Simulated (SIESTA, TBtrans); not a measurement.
# pyrimidinedithiolate between adatoms on two Au(111) faces, 3 x 3 cell: electron transport, part 3 of 3

A study of how the conductance of pyrimidinedithiolate between adatoms on two Au(111) faces, 3 x 3 cell changes with the level of theory. The current runs along the third cell vector; the first and last atoms are layers of the leads.

SIESTA 5.4.2 and TBtrans 5.4.2; PBE, numerical atomic orbitals (DZP), PseudoDojo norm-conserving files converted to PSML; other levels are named step by step (the session's first sound run).

So far, conductance (G₀): step 4 (T(E) at 0 V, case PBE, DZP) 0.437. Also open channels of the lead: step 4 7.68.

### 5. The junction at zero bias, case basis SZP

This step: PBE, numerical atomic orbitals (SZP), PseudoDojo norm-conserving files converted to PSML; periodic run of the junction (SIESTA 5.4.2).

Changed here: basis SZP. A smaller basis is cheaper as a rule and a larger one more complete; the conductance shows what that is worth. The electrode was run again at this level first.

DEV.fdf reads:

```
SystemLabel DEV
NumberOfAtoms 84
NumberOfSpecies 5
%block ChemicalSpeciesLabel
  1 79 Au
  2 16 S
  3 6 C
  4 7 N
  5 1 H
%endblock ChemicalSpeciesLabel
LatticeConstant 1.0 Ang
%block LatticeVectors
  8.845906 0.000000 0.000000
  4.422953 7.660779 0.000000
  0.000000 0.000000 30.360947
%endblock LatticeVectors
AtomicCoordinatesFormat Ang
%block AtomicCoordinatesAndAtomicSpecies
  0.000000 0.000000 1.203775 1
  1.474318 2.553593 1.203775 1
  2.948635 5.107186 1.203775 1
  2.948635 0.000000 1.203775 1
  4.422953 2.553593 1.203775 1
  5.897271 5.107186 1.203775 1
  5.897271 0.000000 1.203775 1
  7.371588 2.553593 1.203775 1
  8.845906 5.107186 1.203775 1
  1.474318 0.851198 3.611326 1
  2.948635 3.404791 3.611326 1
  4.422953 5.958384 3.611326 1
  4.422953 0.851198 3.611326 1
  5.897271 3.404791 3.611326 1
  7.371588 5.958384 3.611326 1
  7.371588 0.851198 3.611326 1
  8.845906 3.404791 3.611326 1
  10.320223 5.958384 3.611326 1
  2.948635 1.702395 6.018877 1
  4.422953 4.255988 6.018877 1
  5.897271 6.809581 6.018877 1
  5.897271 1.702395 6.018877 1
  7.371588 4.255988 6.018877 1
  8.845906 6.809581 6.018877 1
  8.845906 1.702395 6.018877 1
  10.320223 4.255988 6.018877 1
  11.794541 6.809581 6.018877 1
  4.422953 2.553593 8.185672 1
  2.747727 1.780466 9.641091 2
  2.707082 1.992483 11.393011 3
  3.735755 2.654056 11.949625 4
  1.662154 1.486521 12.065986 4
  3.686873 2.806054 13.292015 3
  1.669933 1.669347 13.405047 3
  4.526950 3.353315 13.711500 5
  0.809129 1.252481 13.921974 5
  2.671152 2.323963 14.092011 3
  2.629137 2.542703 15.842127 2
  4.422953 2.553593 17.360173 1
  1.474318 0.851198 19.526969 1
  2.948635 3.404791 19.526969 1
  4.422953 5.958384 19.526969 1
  4.422953 0.851198 19.526969 1
  5.897271 3.404791 19.526969 1
  7.371588 5.958384 19.526969 1
  7.371588 0.851198 19.526969 1
  8.845906 3.404791 19.526969 1
  10.320223 5.958384 19.526969 1
  2.948635 1.702395 21.934520 1
  4.422953 4.255988 21.934520 1
  5.897271 6.809581 21.934520 1
  5.897271 1.702395 21.934520 1
  7.371588 4.255988 21.934520 1
  8.845906 6.809581 21.934520 1
  8.845906 1.702395 21.934520 1
  10.320223 4.255988 21.934520 1
  11.794541 6.809581 21.934520 1
  0.000000 0.000000 24.342070 1
  1.474318 2.553593 24.342070 1
  2.948635 5.107186 24.342070 1
  2.948635 0.000000 24.342070 1
  4.422953 2.553593 24.342070 1
  5.897271 5.107186 24.342070 1
  5.897271 0.000000 24.342070 1
  7.371588 2.553593 24.342070 1
  8.845906 5.107186 24.342070 1
  1.474318 0.851198 26.749621 1
  2.948635 3.404791 26.749621 1
  4.422953 5.958384 26.749621 1
  4.422953 0.851198 26.749621 1
  5.897271 3.404791 26.749621 1
  7.371588 5.958384 26.749621 1
  7.371588 0.851198 26.749621 1
  8.845906 3.404791 26.749621 1
  10.320223 5.958384 26.749621 1
  2.948635 1.702395 29.157171 1
  4.422953 4.255988 29.157171 1
  5.897271 6.809581 29.157171 1
  5.897271 1.702395 29.157171 1
  7.371588 4.255988 29.157171 1
  8.845906 6.809581 29.157171 1
  8.845906 1.702395 29.157171 1
  10.320223 4.255988 29.157171 1
  11.794541 6.809581 29.157171 1
%endblock AtomicCoordinatesAndAtomicSpecies
XC.Functional GGA
XC.Authors PBE
PAO.BasisSize SZP
PAO.EnergyShift 0.01 Ry
PAO.SplitNorm 0.15
Mesh.Cutoff 300 Ry
ElectronicTemperature 300 K
Spin non-polarized
MaxSCFIterations 200
SCF.MustConverge true
SCF.DM.Tolerance 0.0001
SCF.H.Tolerance 0.001 eV
SCF.Mixer.Method Pulay
SCF.Mixer.Weight 0.05
SCF.Mixer.History 10
WriteMullikenPop 1
%block kgrid.MonkhorstPack
  4 0 0 0.0
  0 4 0 0.0
  0 0 2 0.0
%endblock kgrid.MonkhorstPack
%block TS.Elecs
  Left
  Right
%endblock TS.Elecs
%block TS.Elec.Left
  HS ELEC.TSHS
  chemical-potential Left
  semi-inf-direction -A3
  electrode-position 1
  bulk false
  Eta 0.0001 eV
  Out-of-core true
  tbt.Out-of-core false
%endblock TS.Elec.Left
%block TS.Elec.Right
  HS ELEC.TSHS
  chemical-potential Right
  semi-inf-direction +A3
  electrode-position end -1
  bulk false
  Eta 0.0001 eV
  Out-of-core true
  tbt.Out-of-core false
%endblock TS.Elec.Right
%block TS.ChemPots
  Left
  Right
%endblock TS.ChemPots
%block TS.ChemPot.Left
  mu V/2
  contour.eq
    begin
      C-Left
      T-Left
    end
%endblock TS.ChemPot.Left
%block TS.Contour.C-Left
  part circle
  from -130.0 eV + V/2 to -10 kT + V/2
  points 40
  method g-legendre
%endblock TS.Contour.C-Left
%block TS.Contour.T-Left
  part tail
  from prev to inf
  points 10
  method g-fermi
%endblock TS.Contour.T-Left
%block TS.ChemPot.Right
  mu -V/2
  contour.eq
    begin
      C-Right
      T-Right
    end
%endblock TS.ChemPot.Right
%block TS.Contour.C-Right
  part circle
  from -130.0 eV - V/2 to -10 kT - V/2
  points 40
  method g-legendre
%endblock TS.Contour.C-Right
%block TS.Contour.T-Right
  part tail
  from prev to inf
  points 10
  method g-fermi
%endblock TS.Contour.T-Right
TS.Elecs.Neglect.Principal true
TS.Contours.Eq.Pole 2.5 eV
%block TS.Contours.nEq
  neq
%endblock TS.Contours.nEq
%block TS.Contour.nEq.neq
  part line
  from -|V|/2 - 5 kT to |V|/2 + 5 kT
  delta 0.02 eV
  method mid-rule
%endblock TS.Contour.nEq.neq
SaveElectrostaticPotential true
DM.UseSaveDM true
SolutionMethod diagon
TS.HS.Save true
```

Launch:

```sh
OMP_NUM_THREADS=1 mpirun -n 4 siesta DEV.fdf > szp.scf0.out
```

Log:

```text
[...]
initatomlists: Number of atoms, orbitals, and projectors:     84  1042  1944
siesta: k-grid: Number of k-points = 23
Attempting to read DM from file... Failed...
InitMesh: MESH = 80 x 80 x 320 = 2048000
[...]
iscf     Eharris(eV)        E_KS(eV)     FreeEng(eV)     dDmax    Ef(eV) dHmax(eV)
[...]
scf:   23  -300120.815471  -300120.815471  -300120.882390  0.000260 -2.746926  0.003473
   scf:   24  -300120.815473  -300120.815472  -300120.882394  0.000064 -2.747024  0.003605
   scf:   25  -300120.815471  -300120.815472  -300120.882398  0.000084 -2.747161  0.002256
   scf:   26  -300120.815471  -300120.815472  -300120.882399  0.000084 -2.747274  0.000554
[...]
SCF Convergence by DM+H criterion
max |DM_out - DM_in|         :     0.0000838759
max |H_out - H_in|      (eV) :     0.0005537306
SCF cycle converged after 26 iterations
siesta:         Total = -300120.815472
siesta:         Fermi =      -2.747274
dhscf: Vacuum level (max, mean) =    2.847410    2.339959 eV
Job completed
```

Wall time 16 min (4 MPI ranks of Arm Neoverse V1, shared host); peak memory 1.4 GiB.

This step gave:

| Quantity | Value |
| --- | --- |
| free energy | -300120.8824 eV |
| Fermi energy | -2.747 eV |
| orbitals | 1042 |

The largest force on an atom between the electrode layers is 3.2 eV/Å, so this geometry lies far from its minimum at this level.

### 6. T(E) at 0 V, case basis SZP

This step: PBE, numerical atomic orbitals (SZP), PseudoDojo norm-conserving files converted to PSML; Hamiltonian of the periodic cell between leads' self-energies (TBtrans 5.4.2).

TBT.fdf reads:

```
TS.Voltage 0 eV
TBT.HS DEV.TSHS
%block TBT.k
  4 0 0 0.0
  0 4 0 0.0
  0 0 1 0.0
%endblock TBT.k
%block TBT.Contour.line
  from -1.02 eV to 1.02 eV
  delta 0.04 eV
  method mid-rule
%endblock TBT.Contour.line
TBT.T.Bulk true
TBT.DOS.Gf true
TBT.T.Eig 3
TBT.Elecs.Eta 0.0001 eV
%include DEV.fdf
```

Launch:

```sh
OMP_NUM_THREADS=1 mpirun -n 4 tbtrans TBT.fdf > szp.tbt0.out
```

Log:

```text
[set-up: chosen lines alone; mixer, timer, moment and ruler lines and repeats of a warning are left out throughout]
                           *  WELCOME TO TBtrans  *
reinit: Reading from file TBT.fdf
reinit: System Label: DEV
tbt: Number of transport k-points = 10
tbt: Electronic temperature (reference)             =  300.0000 K
tbt: No applied bias
tbt:           >> Electrodes <<
tbt: >> Left
tbt:   Chemical shift                               =    0.000000 eV
tbt:   Electronic temperature                       =  300.000000 K
[...]
tbt:   Electronic temperature                       =  300.000000 K
tbt:   Electrode self-energy imaginary Eta          =  0.1000E-03 eV
ts:              >> TBtrans contour <<
 Left principal cell is perfect!
 Right principal cell is perfect!
Region (30): [A]-device
  [ 28 -- 57 ]
  [ 1 -- 27 ]
  [ 28 -- 32 ]
  [ 58 -- 84 ]
  [ 40 -- 57 ]
Region (3): [TRI] device region
tbt: [memory] sum of electrode and sparse: 28.138 MB
tbt: Estimated file size of DEV.TBT.nc: 2.050 MB
[...]
Currents (ensure entire Fermi function window):
Left -> Right, V [V] / I [A]:  0.00000     V /  0.00000     A
Left -> Right, V [V] / P [W]:  0.00000     V /  0.00000     W
```

The job ended after 10 min (4 MPI ranks; peak memory 0.4 GiB).

Numbers from this step:

```
transmission at the Fermi level : 0.2631
conductance                     : 0.2933 G₀
thermopower                     : 65.91 μV/K
```

One spin. Table of transmission by energy, zero at the Fermi level:

```csv
energy (eV),transmission
-1.000,1.12
-0.840,0.824
-0.720,1.07
-0.680,1.02
-0.520,0.329
-0.400,0.254
-0.240,0.676
-0.160,0.954
-0.080,0.575
0.000,0.263
0.080,0.137
0.240,0.0689
0.400,0.0455
0.520,0.0199
0.680,0.0135
0.840,0.0110
1.000,0.00986
```

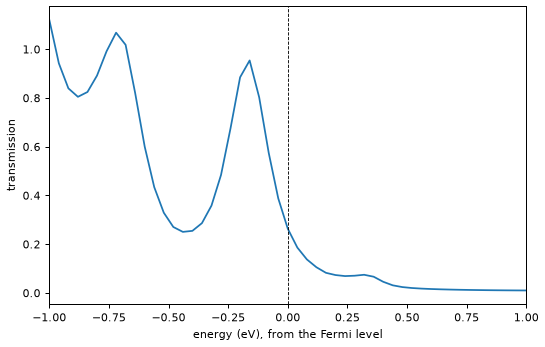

Transmission, plotted against energy.

The conductance is 0.293 G0, 33 % under that of the case PBE, DZP. That is a thermal mean; T at the Fermi level itself gives 0.263 G0. The largest eigenchannels at the Fermi level pass 0.25 and 0.011 (means over the transverse mesh). The thermopower is positive, since T(E) falls through the Fermi level.

### 7. Levels compared

This step: transmission of one junction over levels of basis, functional and code, with cost (SIESTA post-processed).

The levels are set side by side. They share one geometry, unless a row names other leads, so they differ by the settings that each row names.

Times from shared hosts. Ladder, by row:

```csv
level,program,"T at E_F, sum over listed spins",conductance (G0),r.m.s. of T(E) from the first row,"core-minutes, all zero-bias steps"
"PBE, DZP",TBtrans,0.4053,0.4372,0,314.6
basis SZP,TBtrans,0.2631,0.2933,0.2296,107.7
```

1e-10 stands for smaller values and for energies where a level's lead has no channel. Table of transmission by energy, zero at the Fermi level:

```csv
energy (eV),"PBE, DZP",basis SZP
-1.000,1.16,1.12
-0.840,0.410,0.824
-0.680,0.574,1.02
-0.560,1.06,0.434
-0.520,0.854,0.329
-0.400,0.338,0.254
-0.240,0.513,0.676
-0.120,0.960,0.802
-0.080,0.831,0.575
0.000,0.405,0.263
0.080,0.195,0.137
0.240,0.0729,0.0689
0.400,0.0639,0.0455
0.520,0.0220,0.0199
0.680,0.0141,0.0135
0.840,0.0109,0.0110
1.000,0.00924,0.00986
```

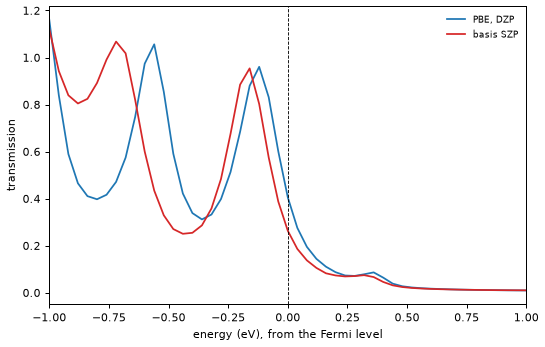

Transmission, plotted against energy.

### 8. Results

| Property | Result |
| --- | --- |
| conductance, PBE, DZP | 0.437 G₀ |
| conductance, basis SZP | 0.293 G₀ |

The conductance is 0.437 G0 by PBE, DZP and spans 0.293 (basis SZP) to 0.437 G0 (PBE, DZP) over the 2 levels of the ladder counted here; side tests aren't counted. So the choice matters moderately. Among rungs that give a conductance the cost spans 108 to 315 core-minutes on shared hosts, where costs within about 30 % count as alike and the number of cycles enters too; no other level comes within 10 % of the conductance by PBE, DZP. The geometry stands as built, unrelaxed; at zero bias the first case bears forces up to 2.6 eV/Å on atoms away from the electrode layers. Semilocal functionals misplace molecular levels, as a rule towards the Fermi level. The lower face lies in the electrode layer itself, so the junction's own Hamiltonian is kept there and the leads enter by their self-energies alone. The transverse mesh and the energy step were not refined, so the conductance is not shown to be converged. Spin-orbit coupling is left out. Of the session's 7 records, 1 is not shown: repeated electrode runs and relaxations, cycles of the same form as earlier ones, some side tests of settings, or summaries that rest on unsound runs.

[Logs are printed without paths, hosts, clocks, repeated set-up lines and the standing remarks that a program may print on its own settings, such as how far it seeks lower states.]

[Hosts, paths, dates, database ids (printed as entryN), source tags and the programs' standing remarks are cut or masked in the printed files.]

[The hand estimate by Mott's formula is printed only where it lies within 25 % of the full integral.]
